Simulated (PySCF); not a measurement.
**C4H8NSi (doublet): density, localisation and related maps**

Input

```
{"job": {"kind": "epr", "basis": "pcH-1"}, "charge": 0, "multiplicity": 2}
N      2.446650     0.108258     0.325748
Si     0.988329    -0.090877    -0.583878
C     -0.236337     1.252458    -0.227895
C     -1.557760     0.704741     0.148433
C     -1.469648    -0.791389     0.229285
C     -0.313491    -1.364990    -0.081584
H      2.383129     0.275649     1.317505
H      3.220246    -0.506135     0.132338
H      1.451415    -0.258359    -1.967516
H     -0.132916     2.318833    -0.333387
H     -2.325962     0.997197    -0.582739
H     -1.901669     1.120478     1.106527
H     -2.357459    -1.329306     0.537966
H     -0.195205    -2.437033    -0.042969
```

Launched as:

```sh
OMP_NUM_THREADS=1 python probes_run.py task.json out
```

Geometry: GFN2-xTB.

These are results of UKS B3LYP, pcH-1 on C H N Si, non-relativistic, mean-field spin-orbit, GIAO in PySCF 2.14.0, density-fitted response routines, not measurements.

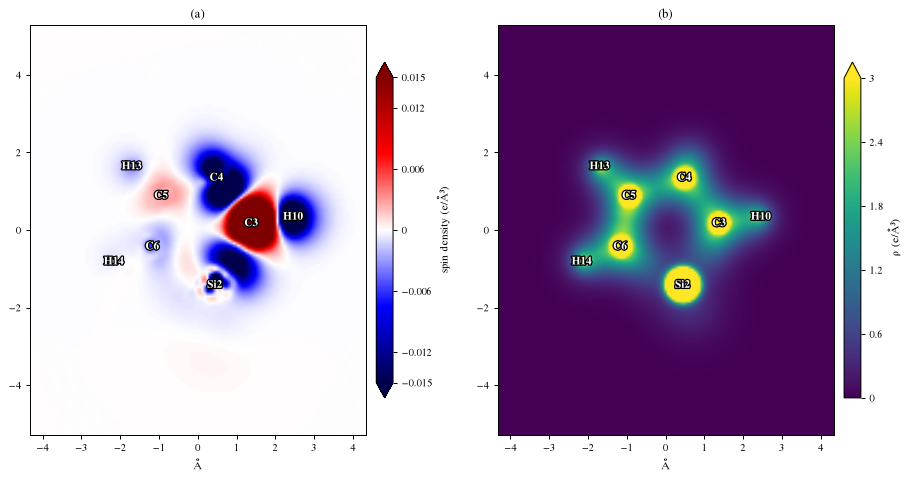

Figure 1. (a) spin density (α minus β); (b) electron density on the plane of atoms Si2, C6 and C5.

**What do the fields say about this system?**

Atoms in the plane: Si, C and H. C–C (1.33 Å): ρ is about 2.3 e/Å³ halfway. C–Si (1.85 Å): ρ at the midpoint is about 0.97 e/Å³. C–C (1.48 Å): ρ is about 1.8 e/Å³ halfway. C–H (1.08 Å): the density is about 2 e/Å³ at the midpoint. The unpaired spin (1 electron) lies mostly on C3 (about 0.7), in electrons by Hirshfeld's partition.

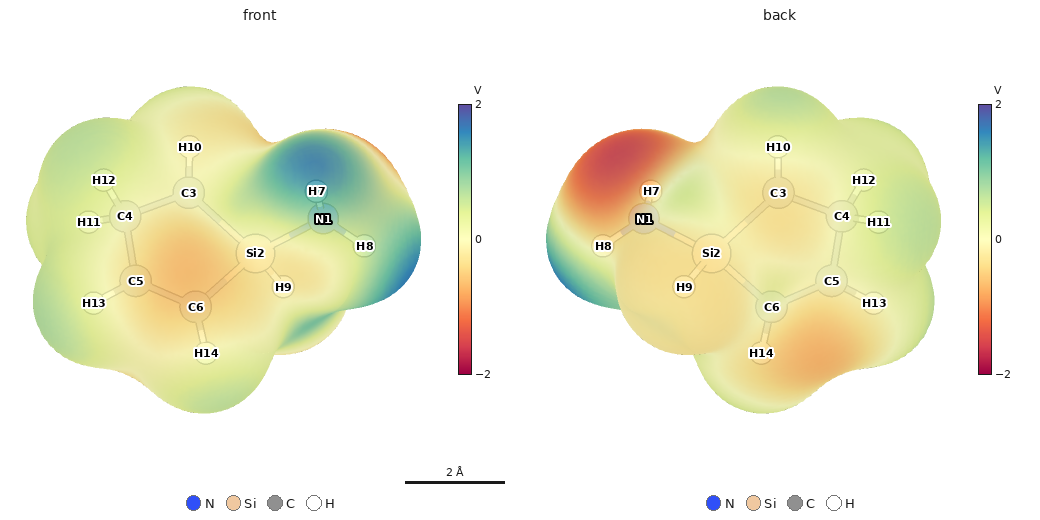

Figure 2. The molecular electrostatic potential painted on the density surface at 0.002 e/bohr³, seen from the front and from behind; red is negative and blue positive.

**Which sites attract a positive test charge, and which a negative one?**

A positive charge is drawn to the negative regions and a negative charge to the positive ones. The most negative region (about −1.5 V, or −35 kcal/mol for a unit charge) lies over N1, the most positive (about +1.6 V, or +37 kcal/mol for a unit charge) over H7 and H8. N1 is a likely acceptor of a hydrogen bond.

The PySCF run behind this (14 atoms in its input) took 26 s of wall time on one thread of AMD EPYC 9R45, with a peak memory of 0.87 GiB. The host was shared with other jobs, which can slow a run.
